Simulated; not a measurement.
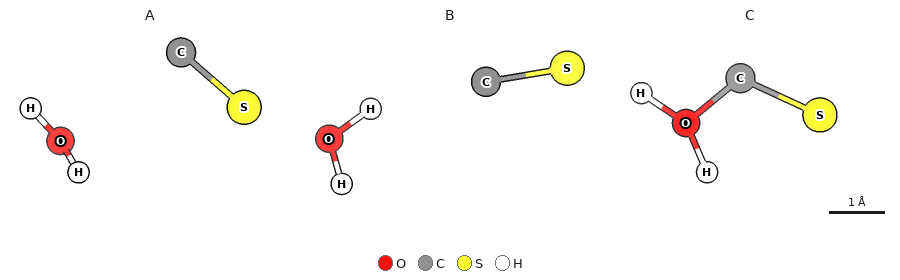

3 geometries from one relaxation of CH2OS, in shuffled order. The picture is a ball-and-stick view, seen face on.

The run prepares an end point of a later path (hydrogen shift) calculation, from a guessed geometry.

Method: UKS PBE0/cc-pVDZ. Set-up: collinear spin; force threshold 0.02 eV/Å; at most 50 steps.

Order the frames from highest to lowest energy.

Answer. C, A, B. They are steps 0, 10, 41, at +217.5 kJ/mol, +10.2 kJ/mol relative to the last. After 35 accepted moves (41 points after the start) the energy has fallen by 217.5 kJ/mol. Largest force component: 5.7 eV/Å at the start, 0.015 eV/Å at the end. The line search rejected the trial steps at points 9, 12, 16, 20, 27, 30 of the run. The forces were under the threshold at step 28, but the run went on from there. The largest moves after the best rigid fit, 1.24 Å, are those of S and H atoms. Largest moves by element: S 1.24 Å, H 1.23 Å, O 1.12 Å, C 0.88 Å. Some distances before and after: O–S 2.481 → 4.594 Å, C–O 1.303 → 3.119 Å, C–S 1.624 → 1.541 Å, H–O 0.995 → 0.968 Å. Bonds break: C–O (1.30 → 3.12 Å). Bond angles that change, for instance: H–O–H 147.0° → 101.9°. Cost: 100 s on 1 thread of Arm Neoverse V1, on a shared host, peak memory 0.14 GiB.
